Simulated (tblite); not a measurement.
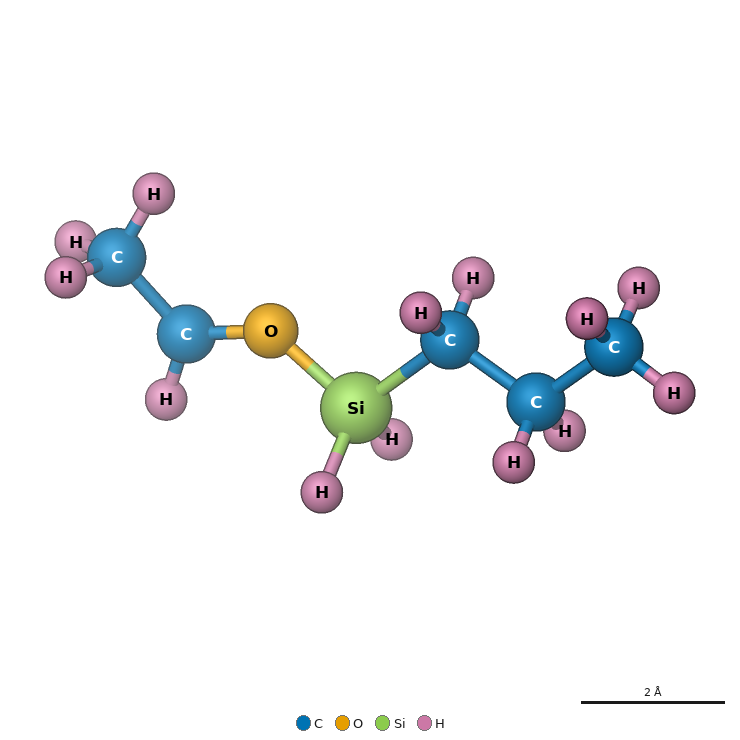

Depth is shown by fading: the farther an atom, the more it takes the colour of the background. The species is neutral and a spin doublet. The geometry was computed by an optimisation with GFN2-xTB. A GFN2-xTB frequency run at this geometry shows a minimum. Masses are those of the most abundant isotopes; constants are for the rigid equilibrium geometry.

Question: Classify the rotor and give the rotational constants (cm⁻¹).

Answer: An asymmetric top (C1): A = 0.245, B = 0.0238, C = 0.0222 cm⁻¹. Ray's parameter κ is −0.99, close to the prolate limit.

Time and hardware: the GFN2-xTB harmonic vibrations run behind this (20 atoms in its input) took 0.6 s (wall time) on one thread of Arm Neoverse V2, with a peak memory of 0.18 GiB. The host was shared, so the time is rough.
